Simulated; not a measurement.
## Se chain started as a zigzag: period, moment and channels by functional

Wanted: the relaxed geometry and the open channels of the Se chain started as a zigzag, by several methods.

Main program and level: unnamed code; DFT PBE, plane waves, PAW; relaxation of a chain's period, in the first sound run; inputs show where later runs differ.

## (1) Set-up

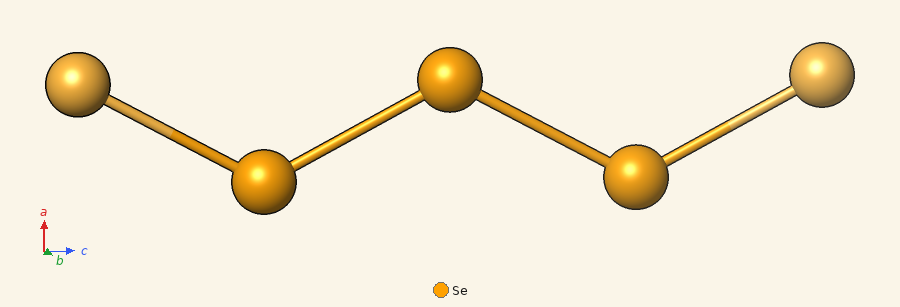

The starting structure, seen from the side, with the c axis across the page (selenium orange). Some periodic images of atoms are drawn too.

The cell holds 2 atoms: 2 Se. Its edges and angles: a = 9.000 Å, b = 7.500 Å, c = 4.026 Å, α = 90.0°, β = 90.0°, γ = 90.0°. Vacuum lies along a and b. The structure's axis is c.

## (2) Relaxation of atoms and period, level PBE, cutoff 420 eV

Band widths follow the bond lengths, so the chain is relaxed first. The atoms and the third cell vector are free; the box across stays fixed as vacuum. Moments are seeded so that a magnetic state can form if it lies lower. A Fermi-Dirac smearing is set since the result may be a metal. The pressure printed is a third of the stress's trace over the whole box, vacuum included; only the stress along the axis is relaxed.

The input, input.yaml:

```yaml
crystal:
  lattice:
    - [9.0, 0.0, 0.0]
    - [0.0, 7.5, 0.0]
    - [0.0, 0.0, 4.0262410234]
  atoms:
    - { symbol: Se, position: [0.440533602, 0.5, 0.0], spin: 0.3 }
    - { symbol: Se, position: [0.559466398, 0.5, 0.5], spin: 0.3 }
magnetization:
  spin_polarized: true
kpoints:
  mp_grid: { grid: [1, 1, 20] }
scf:
  occupations: { method: fermi_dirac, width: 0.05 }
hamiltonian:
  xc: pbe
relax:
  cell: { fix: [a, b, alpha, beta, gamma] }
  max_steps: 60
```

Run with:

```console
dft run input.yaml --threads 4 --pin off --max-ram 8192MiB --backend cpu --events-out ev --progress --plain --runs-dir out
```

Numbers of over 12 decimals in the logs are rounded to 6 here.

The log of the run:

```text
Engine: dft, aarch64-unknown-linux-gnu
Pseudopotentials: kind: paw
Pseudopotential: Se, paw, valence charge 16, recommended cutoff 420 eV (normal), Se.paw
Functional definition: PBE
  parameter kappa = 0.804
  parameter beta = 0.066725
  exchange = pbe_x(kappa = kappa, mu = beta*pi^2/3)
  correlation = pbe_c(beta = beta)
Crystal: 2 atoms, lattice volume = 271.771 Å³
Basis set: ecut = 420 eV, 5335 PW (Γ), exchange–correlation on 128×108×54 points (8 copies of the dense FFT grid, shifted against one another)
Bands: 21, of which v1, the nominal top of the filled ones, is band 16 counted from 1 (15 counted from 0)
Symmetry: 8 space group operations
Space group: Pmma (ITA 51), of the structure as read, at distance tolerance 6.5e-5 Å
Magnetic group: BNS 51.289 (UNI 387), of the structure as read, at distance tolerance 6.5e-5 Å
k-points: 11 of 20
Non-local potential: Se, projectors of the file, l = 0: 2, l = 1: 2, l = 2: 3, l = 3: 1
PAW form: soft (Blöchl's): semilocal exchange-correlation on the pseudo side does not see the compensation charge
PAW one-centre angular grid: Se, 590 points (default); XC on 64 Gauss nodes
Initial density: superposition of atomic densities (neutral atoms: chi_scale 0, normalization atom)
Starting moments: Σ|m| = 0.6 μB on 2 of 2 sites
Initial wavefunctions: pseudopotential atomic-orbital guess
Functional: x = pbe(κ = 0.804, μ = 0.219515), c = pbe(β = 0.066725)
iter 1 solved again at ethr=4.42e-4 eV; its pass at ethr=3.10e-3 eV (dr2=1.42e-1 eV) is discarded
SCF iter   1: F=—  HF=-10937.436187 eV  |F-HF|=—  |Δ(HF+E_count)|=         —  Δρ=1.13e-2 (↑1.13e-2 ↓1.09e-2)  dr2=1.41e-1  dr2_m=2.59e-1  M=0.022 μB ∫|m|=0.032 μB  β_m=0.30  ethr=4.42e-4  ⟨swp⟩=1.0  Hψ=2958  notcnv=0
preconditioner: auto → Resta (q_TF=auto, 1.910 Å⁻¹)  ε∞=1.6  [insulator: Δε(μ)=0.194 eV  Ē_g=9.040 eV  σ=0.050 eV  W_gap=0.75  n_scr=38 (ndim 8)  ℏωp=7.1 eV  f_vac=0.724  D(μ)=0.51/eV (n_scr^D=0)  ε∞_Penn≈1.6  vacuum switching on, ρ_ref=5.9e-3 e/Å³]
spin=Collinear: Resta preconditioning applied to the charge; magnetization (m = ρ↑ − ρ↓) channel mixes plain (no charge-response kernel on spin).
SCF iter   2: F=—  HF=-10937.437993 eV  |F-HF|=—  |Δ(HF+E_count)|=   1.81e-3  Δρ=7.92e-3 (↑7.92e-3 ↓7.64e-3)  dr2=6.69e-2  dr2_m=1.27e-1  M=0.016 μB ∫|m|=0.023 μB  β_m=0.30  ethr=4.42e-4  ⟨swp⟩=2.0  Hψ=528  notcnv=0
SCF iter   3: F=—  HF=-10937.438434 eV  |F-HF|=—  |Δ(HF+E_count)|=   4.41e-4  Δρ=5.07e-3 (↑5.07e-3 ↓5.00e-3)  dr2=1.20e-3  dr2_m=6.28e-2  M=0.011 μB ∫|m|=0.017 μB  β_m=0.30  ethr=2.09e-4  ⟨swp⟩=2.4  Hψ=671  notcnv=0
SCF iter   4: F=—  HF=-10937.442079 eV  |F-HF|=—  |Δ(HF+E_count)|=   3.64e-3  Δρ=3.54e-3 (↑3.52e-3 ↓3.54e-3)  dr2=2.66e-4  dr2_m=3.09e-2  M=0.008 μB ∫|m|=0.013 μB  β_m=0.30  ethr=3.76e-6  ⟨swp⟩=2.4  Hψ=866  notcnv=0
SCF iter   5: F=—  HF=-10937.444124 eV  |F-HF|=—  |Δ(HF+E_count)|=   2.04e-3  Δρ=2.49e-3 (↑2.45e-3 ↓2.49e-3)  dr2=1.58e-5  dr2_m=1.52e-2  M=0.006 μB ∫|m|=0.009 μB  β_m=0.30  ethr=8.32e-7  ⟨swp⟩=2.5  Hψ=870  notcnv=0
SCF iter   6: F=—  HF=-10937.445127 eV  |F-HF|=—  |Δ(HF+E_count)|=   1.00e-3  Δρ=1.74e-3 (↑1.74e-3 ↓1.73e-3)  dr2=1.87e-6  dr2_m=7.50e-3  M=0.004 μB ∫|m|=0.007 μB  β_m=0.30  ethr=4.94e-8  ⟨swp⟩=2.0  Hψ=870  notcnv=0
SCF iter   7: F=—  HF=-10937.445639 eV  |F-HF|=—  |Δ(HF+E_count)|=   5.12e-4  Δρ=1.22e-3 (↑1.22e-3 ↓1.22e-3)  dr2=3.90e-7  dr2_m=3.70e-3  M=0.003 μB ∫|m|=0.005 μB  β_m=0.30  ethr=5.84e-9  ⟨swp⟩=2.0  Hψ=845  notcnv=0
Mixer restart at iter 7: flushing history
spin-set hold released at iteration 7 (site moments contracting): the magnetisation degrees of freedom join the quasi-Newton model from the next iteration; the mixer history was flushed
SCF iter   8: F=—  HF=-10937.445898 eV  |F-HF|=—  |Δ(HF+E_count)|=   2.59e-4  Δρ=8.56e-4 (↑8.56e-4 ↓8.55e-4)  dr2=1.59e-7  dr2_m=1.82e-3  M=0.003 μB ∫|m|=0.004 μB  β_m=0.65  ethr=1.22e-9  ⟨swp⟩=2.2  Hψ=824  notcnv=0
SCF iter   9: F=—  HF=-10937.446166 eV  |F-HF|=—  |Δ(HF+E_count)|=   2.68e-4  Δρ=1.65e-5 (↑1.65e-5 ↓1.58e-5)  dr2=1.16e-8  dr2_m=6.46e-7  M=0.000 μB ∫|m|=0.001 μB  β_m=0.82  ethr=4.97e-10  ⟨swp⟩=3.0  Hψ=1000  notcnv=0
SCF iter  10: F=—  HF=-10937.446166 eV  |F-HF|=—  |Δ(HF+E_count)|=   3.23e-7  Δρ=5.59e-6 (↑5.39e-6 ↓5.59e-6)  dr2=2.55e-9  dr2_m=7.46e-8  M=0.000 μB ∫|m|=0.000 μB  β_m=0.91  ethr=3.61e-11  ⟨swp⟩=4.1  Hψ=1424  notcnv=0
SCF iter  11: F=—  HF=-10937.446166 eV  |F-HF|=—  |Δ(HF+E_count)|=   1.23e-7  Δρ=1.18e-6 (↑1.18e-6 ↓8.70e-7)  dr2=4.97e-9  dr2_m=1.87e-9  M=0.000 μB ∫|m|=0.000 μB  β_m=0.77  ethr=7.96e-12  ⟨swp⟩=4.0  Hψ=1370  notcnv=0
SCF iter  12: F=—  HF=-10937.446166 eV  |F-HF|=—  |Δ(HF+E_count)|=   9.64e-9  Δρ=4.29e-7 (↑4.08e-7 ↓4.29e-7)  dr2=1.68e-11  dr2_m=4.35e-10  M=0.000 μB ∫|m|=0.000 μB  β_m=0.88  ethr=7.96e-12  ⟨swp⟩=3.0  Hψ=1255  notcnv=0
SCF iter  13: F=-10937.446166 eV  HF=-10937.446166 eV  |F-HF|=1.46e-11  |Δ(HF+E_count)|=  9.79e-10  Δρ=2.47e-8 (↑2.47e-8 ↓2.42e-8)  dr2=9.89e-14  dr2_m=1.47e-12  M=0.000 μB ∫|m|=0.000 μB  ethr=1.00e-12  ⟨swp⟩=3.0  Hψ=1017  notcnv=0
WARN: the starting moments were not kept: the SCF closed with an absolute magnetisation of 1.3e-6 μB, where they sum to 0.6 μB in size (2 sites). That is at most 0.1 of that sum. Measured as dr2_m measures the in/out step, that magnetisation stands 2.3e-13 eV from none, at or under the dr2_threshold of 1.0e-7 eV: it is no larger than a step whose dr2_m would equal this threshold. The system may hold no moment; this S [...]
SCF 1 converged in 13 iterations: F = -10937.446166 eV  dr2 = 9.89e-14
  greatest PAW one-centre occupation: 1.000 electrons in one spin orbital (limit 2), on the Se atom at site 1 (counted from 0), in its partial waves of l = 2
relax step   1: F+E_penalty+E_count = -10937.44616598 eV  Δ(F+E_penalty+E_count) = +0.000e0 eV  max|allowed force component| = 1.729e0 eV/Å  Δτ_max = 0.0000 Å  P = +1.302 GPa  Ω = 271.771 Å³  fix = [a, b, alpha, beta, gamma]  reactions: a +1.085, b +0.072 GPa  (13 SCF iters, dr2 threshold 1.00e-7 eV, accepted)
Crystal: 2 atoms, lattice volume = 272.376 Å³
Basis set: ecut = 420 eV, 5343 PW (Γ), exchange–correlation on 128×108×54 points (8 copies of the dense FFT grid, shifted against one another)
Initial density: handed on by an earlier stage of this run
Starting moments: Σ|m| = 0.6 μB on 2 of 2 sites; this step starts from the density that it was given
Initial wavefunctions: those handed on with the density
iter 1 solved again at ethr=1.36e-4 eV; its pass at ethr=3.10e-3 eV (dr2=4.34e-2 eV) is discarded
[...]
SCF 3 converged in 9 iterations: F = -10937.589151 eV  dr2 = 1.55e-12
relax step   3: F+E_penalty+E_count = -10937.58915059 eV  Δ(F+E_penalty+E_count) = -3.261e-3 eV  max|allowed force component| = 6.926e-2 eV/Å  Δτ_max = 0.0127 Å  P = +0.068 GPa  Ω = 273.908 Å³  energy of the carried Pulay correction = -2.604e-5 eV  fix = [a, b, alpha, beta, gamma]  reactions: a -0.051, b +0.084 GPa  (9 SCF iters, dr2 threshold 2.00e-7 eV, accepted)
[... from here on, the SCF cycles and remarks between the steps are left out ...]
relax step   4: F+E_penalty+E_count = -10937.59297803 eV  Δ(F+E_penalty+E_count) = -3.827e-3 eV  max|allowed force component| = 7.715e-2 eV/Å  Δτ_max = 0.0118 Å  P = +0.075 GPa  Ω = 275.695 Å³  energy of the carried Pulay correction = -4.766e-5 eV  fix = [a, b, alpha, beta, gamma]  reactions: a -0.055, b +0.082 GPa  (8 SCF iters, dr2 threshold 2.00e-7 eV, accepted)
relax step   5: F+E_penalty+E_count = -10937.52200257 eV  Δ(F+E_penalty+E_count) = +7.098e-2 eV  max|allowed force component| = 6.848e-1 eV/Å  Δτ_max = 0.0912 Å  P = +0.043 GPa  Ω = 288.957 Å³  energy of the carried Pulay correction = -2.038e-4 eV  fix = [a, b, alpha, beta, gamma]  (10 SCF iters, dr2 threshold 2.00e-7 eV, rejected (line search))
relax step   6: F+E_penalty+E_count = -10937.59751899 eV  Δ(F+E_penalty+E_count) = -4.541e-3 eV  max|allowed force component| = 5.819e-2 eV/Å  Δτ_max = 0.0143 Å  P = +0.040 GPa  Ω = 278.275 Å³  energy of the carried Pulay correction = -7.862e-5 eV  fix = [a, b, alpha, beta, gamma]  reactions: a -0.040, b +0.080 GPa  (9 SCF iters, accepted)
relax step   7: F+E_penalty+E_count = -10937.59603640 eV  Δ(F+E_penalty+E_count) = +1.483e-3 eV  max|allowed force component| = 1.331e-1 eV/Å  Δτ_max = 0.0180 Å  P = +0.002 GPa  Ω = 281.213 Å³  energy of the carried Pulay correction = -1.135e-4 eV  fix = [a, b, alpha, beta, gamma]  (7 SCF iters, dr2 threshold 2.00e-7 eV, rejected (line search))
relax step   8: F+E_penalty+E_count = -10937.59826066 eV  Δ(F+E_penalty+E_count) = -7.417e-4 eV  max|allowed force component| = 9.977e-3 eV/Å  Δτ_max = 0.0064 Å  P = +0.026 GPa  Ω = 279.345 Å³  energy of the carried Pulay correction = -9.138e-5 eV  fix = [a, b, alpha, beta, gamma]  reactions: a -0.007, b +0.079 GPa  (7 SCF iters, accepted)
relax step   9: F+E_penalty+E_count = -10937.59833995 eV  Δ(F+E_penalty+E_count) = -7.929e-5 eV  max|allowed force component| = 1.008e-2 eV/Å  Δτ_max = 0.0000 Å  P = +0.025 GPa  Ω = 279.345 Å³  fix = [a, b, alpha, beta, gamma]  reactions: a -0.008, b +0.079 GPa  stress off target by 4.41e-3 GPa on what of the cell is left free  SCF on the basis re-selected at this cell (its energy is not comparable with the rows above)  (11 SCF iters)
relax step  10: F+E_penalty+E_count = -10937.59834417 eV  Δ(F+E_penalty+E_count) = -4.222e-6 eV  max|allowed force component| = 5.121e-3 eV/Å  Δτ_max = 0.0008 Å  P = +0.033 GPa  Ω = 279.345 Å³  fix = [a, b, alpha, beta, gamma]  reactions: a +0.002, b +0.079 GPa  (5 SCF iters, dr2 threshold 6.35e-9 eV, accepted)
iter 1 solved again at ethr=4.72e-8 eV; its pass at ethr=3.10e-3 eV (dr2=1.51e-5 eV) is discarded
SCF iter   1: F=—  HF=-10937.598339 eV  |F-HF|=—  |Δ(HF+E_count)|=         —  Δρ=9.75e-8 (↑9.75e-8 ↓7.58e-8)  dr2=5.49e-11  dr2_m=6.20e-12  M=0.000 μB ∫|m|=0.000 μB  β_m=0.30  ethr=4.72e-8  ⟨swp⟩=3.7  Hψ=3490  notcnv=0
eigensolver tolerance schedule: the retry pair's looser diagonalisation over-reported the residual by 275187.07 of it (diagonalisation noise at an unbounded share of the residual, at the tolerance the schedule requests for it); recorded, not acted on — ethr = c·dr2/N_el stays at c = 1.0e-1
spin=Collinear: Resta preconditioning applied to the charge; magnetization (m = ρ↑ − ρ↓) channel mixes plain (no charge-response kernel on spin).
SCF iter   2: F=—  HF=-10937.598344 eV  |F-HF|=—  |Δ(HF+E_count)|=   5.48e-6  Δρ=6.98e-8 (↑3.61e-8 ↓6.98e-8)  dr2=1.64e-11  dr2_m=3.51e-12  M=0.000 μB ∫|m|=0.000 μB  β_m=0.31  ethr=1.00e-12  ⟨swp⟩=4.3  Hψ=2644  notcnv=0
SCF iter   3: F=-10937.598344 eV  HF=-10937.598344 eV  |F-HF|=3.64e-12  |Δ(HF+E_count)|=  3.64e-12  Δρ=5.07e-8 (↑2.80e-8 ↓5.07e-8)  dr2=7.06e-12  dr2_m=2.18e-12  M=0.000 μB ∫|m|=0.000 μB  ethr=1.00e-12  ⟨swp⟩=4.1  Hψ=1611  notcnv=0
the starting moments were not kept: the SCF closed with an absolute magnetisation of 7.4e-7 μB, where they sum to 0.6 μB in size (2 sites). That is at most 0.1 of that sum. Measured as dr2_m measures the in/out step, that magnetisation stands 1.0e-13 eV from none, at or under the dr2_threshold of 2.0e-11 eV: it is no larger than a step whose dr2_m would equal this threshold.
SCF 11 converged in 3 iterations: F = -10937.598344 eV  dr2 = 7.06e-12
relax step  11: F+E_penalty+E_count = -10937.59834417 eV  Δ(F+E_penalty+E_count) = -2.001e-11 eV  max|allowed force component| = 5.122e-3 eV/Å  Δτ_max = 0.0000 Å  P = +0.033 GPa  Ω = 279.345 Å³  fix = [a, b, alpha, beta, gamma]  reactions: a +0.002, b +0.079 GPa  stress off target by 1.81e-2 GPa on what of the cell is left free  SCF on the basis re-selected at this cell (its energy is not comparable with the rows above)  (3 SCF iters)
basis re-selected at this cell: Δ(F+E_penalty+E_count) = -2.001e-11 eV, ΔP = +0.000 GPa vs the last step (what re-selecting the basis moved, of the pressure what is left beyond the Pulay correction that the steps carried, after the strain that the cell walked since its last selection, with what the two solves' SCF thresholds leave and, on support functions, any second-order correction that the steps lacked; it is no  [...]
SCF converged after 3 iterations
Magnetization: 0.0000 μB (16.0000 up, 16.0000 down)
Absolute magnetization: 0.0000 μB (∫|ρ↑−ρ↓|, with the PAW one-centre terms)
Spin contamination: 0.0000 ħ² per cell (⟨S²⟩ above its minimum at these occupations)
Per-site moments (μB) at R_I (Å): [(7.492052027503785e-8, 0.983016), (7.492052018033393e-8, 0.983016)]
Free energy (F): -10937.598344 eV
Harris-Foulkes:  -10937.598344 eV  (|F-HF|=3.64e-12)
Internal energy: -10937.590886 eV  (E = F + TS)
E sigma→0 (E₀):  -10937.594615 eV
Entropy (-TS):   -0.007458 eV (-3.729 meV/atom)
Fermi energy:    -2.825357 eV
--- Per-component energies (eV) ---
  E_band       = -1123.075726
  E_kinetic    = 233.071458
  E_local      = -10324.579812  (includes V_loc(G=0)·N_el)
  E_nonlocal   = -1188.875754
  E_hartree    = 4957.574600
  E_xc         = -205.921483
  E_vxc        = -192.804949  (∫ρ·V_xc dr)
  E_paw        = -3824.036447  (= ΣΔE_a)
  E_vpaw       = 434.965424  (= ΣTr[D̂ρ^β])
  E_aug_tail   = -0.001201  (compensation charges beyond the density's cutoff)
  E_ewald      = -584.822248
  E_smearing   = -0.007458  (= −TS)
  E_closure    = 0.000000  (closes the sum)
  Σ components = -10937.598344   (vs F -10937.598344, Δ=0.00e0)
--- Forces (eV/Å), atoms counted from 1 ---
  atom   1  Se    -0.00512246    -0.00000000     0.00000000
  atom   2  Se     0.00512246     0.00000000     0.00000000
  max |Σ_I F_I| component: 0.00e0 eV/Å
--- Stress (GPa, compression-positive) ---
        0.002459       0.000000       0.000000
        0.000000       0.078750      -0.000000
        0.000000      -0.000000       0.018075
  P = ⅓ Tr σ = 0.0331 GPa (0.331 kbar)
--- Relaxed structure (9 steps of the walk, 7 accepted, 2 SCFs on fresh bases) ---
  F+E_penalty+E_count = -10937.59834417 eV   max|allowed force component| = 5.122e-3 eV/Å   (the final SCF, on the basis selected at the relaxed cell)
  cell:  # Å, volume = 279.3446 Å³
    - [9.0, 0.0, 0.0]
    - [0.0, 7.5, 0.0]
    - [0.0, 0.0, 4.138439]
  atoms:
    - { symbol: Se, position: [0.434328, 0.500000, 0.0] }
    - { symbol: Se, position: [0.565672, 0.500000, 0.5] }
```

The job ended after 24 s (4 threads of Arm Neoverse V1, shared host; peak memory 0.58 GiB; 91 s of CPU time).

The steps of the relaxation:

```csv
step,energy less that of the first step (eV),largest force component (eV/Å),pressure (GPa),volume (Å³)
1,0.0000,1.7290,1.30,271.77
2,-0.1397,0.1039,0.03,272.38
3,-0.1430,0.0693,0.07,273.91
4,-0.1468,0.0772,0.07,275.69
5,-0.0758,0.6848,0.04,288.96
6,-0.1514,0.0582,0.04,278.27
7,-0.1499,0.1331,0.00,281.21
8,-0.1521,0.0100,0.03,279.34
9*,-0.1522,0.0101,0.03,279.34
10,-0.1522,0.0051,0.03,279.34
11*,-0.1522,0.0051,0.03,279.34
```

Relaxation steps marked * repeat the geometry before them on a plane-wave basis chosen anew for their cell, so energy and pressure can jump there. Relaxation steps 5, 7 were tried and not accepted.

Forces are held to the 8 operations that the run works with; a distortion that breaks them can't arise in this run.

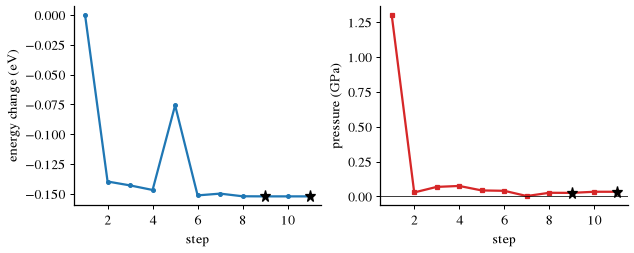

Energy and pressure along the relaxation. Stars mark steps on a basis chosen anew.

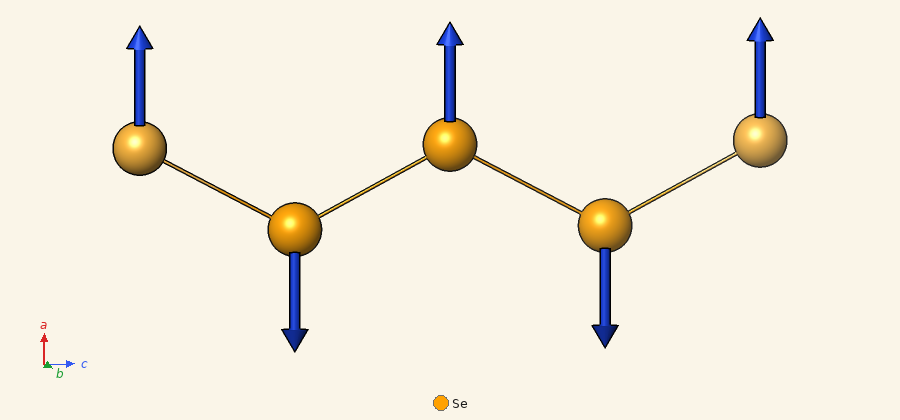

Displacements in the relaxation, exaggerated, measured against the changing cell; the longest in the cell stands for 0.06 Å. Some periodic images of atoms are drawn too.

```csv
cell as run,before,after,change
c (Å),4.026,4.138,+2.8 %
```

The atoms that moved most (Å, along periodic axes as changes of fractional coordinates times the final cell, across vacuum about the mean position):

```csv
atom,dx,dy,dz,length
Se1,-0.056,0.000,0.000,0.056
Se2,0.056,0.000,0.000,0.056
```

The relaxed structure:

```cif
data_structure
_symmetry_space_group_name_H-M 'P 1'
_symmetry_Int_Tables_number 1
_cell_length_a 9.0000
_cell_length_b 7.5000
_cell_length_c 4.1384
_cell_angle_alpha 90.000
_cell_angle_beta 90.000
_cell_angle_gamma 90.000
_cell_volume 279.34
loop_
_atom_site_label
_atom_site_type_symbol
_atom_site_fract_x
_atom_site_fract_y
_atom_site_fract_z
_atom_site_occupancy
Se1 Se 0.43433 0.50000 0.00000 1
Se2 Se 0.56567 0.50000 0.50000 1
```

This step gave:

```
energy at zero smearing    : -10937.5946 eV
cell length along the wire : 4.138 Å
```

The cell's length comes to 4.138 Å with no moment.

(Continued in part 2 of 4.)

[Logs are printed without paths, hosts, clocks, repeated set-up lines and the standing remarks that a program may print on its own settings, such as how far it seeks lower states.]

[Hosts, paths, dates, database ids (printed as entryN), source tags and the programs' standing remarks are cut or masked in the printed files.]
